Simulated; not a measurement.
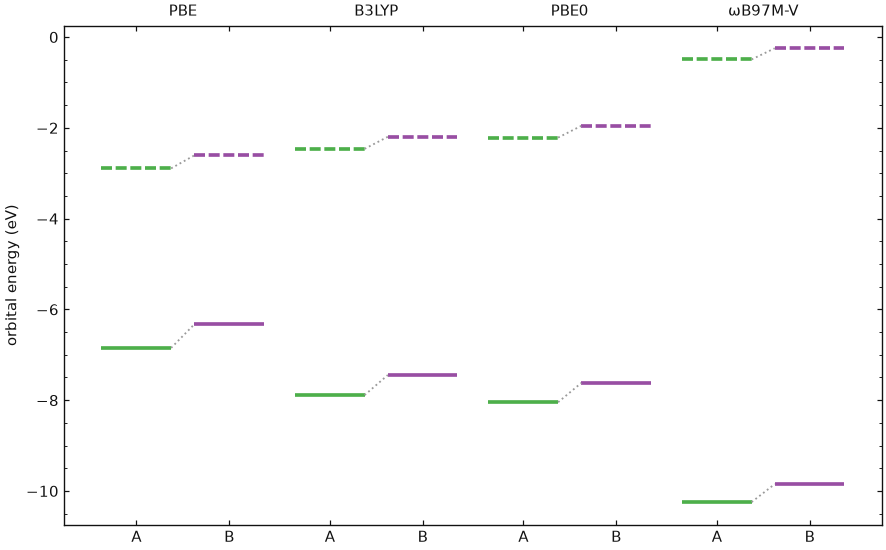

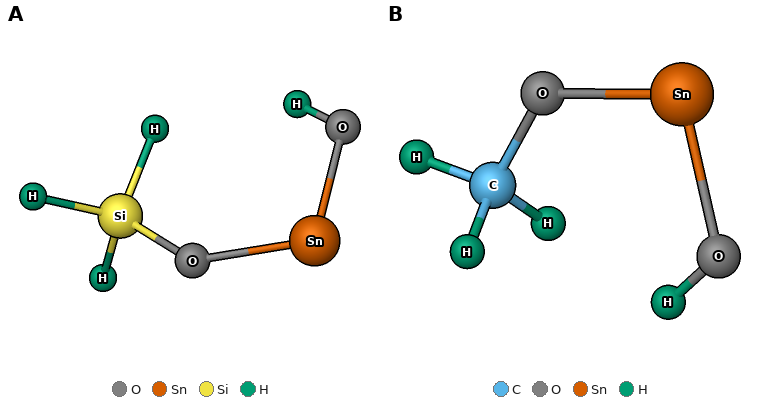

One change: A, SnSiH₄O₂ (SMILES [OH][Sn][O][SiH3]), becomes B, CH₄O₂Sn (SMILES C[O][Sn][OH]). SiH₃ on O is replaced by CH₃. HOMO (solid) and LUMO (dashed) computed in def2-TZVPP at PBE0-D4/def2-TZVP geometries, both minima by their frequencies, gas phase.

What does the change do to HOMO and LUMO?

PBE: the HOMO rises by 0.52 eV, the LUMO rises by 0.29 eV, and the separation goes from 3.96 to 3.72 eV. B3LYP: the HOMO rises by 0.44 eV, the LUMO rises by 0.27 eV, and the separation goes from 5.42 to 5.25 eV. PBE0: the HOMO rises by 0.42 eV, the LUMO rises by 0.26 eV, and the separation goes from 5.83 to 5.66 eV. ωB97M-V: the HOMO rises by 0.40 eV, the LUMO rises by 0.25 eV, and the separation goes from 9.75 to 9.60 eV.

Do the functionals agree on the effect?

They agree on the direction for both levels; the HOMO shift lies between 0.40 and 0.52 eV and the LUMO shift between 0.25 and 0.29 eV, while the separations themselves differ by up to 5.9 eV between functionals.

Caveats: core potentials past krypton; spin-orbit coupling is left out, and with Sn it can shift these values; one conformer of each flexible molecule.
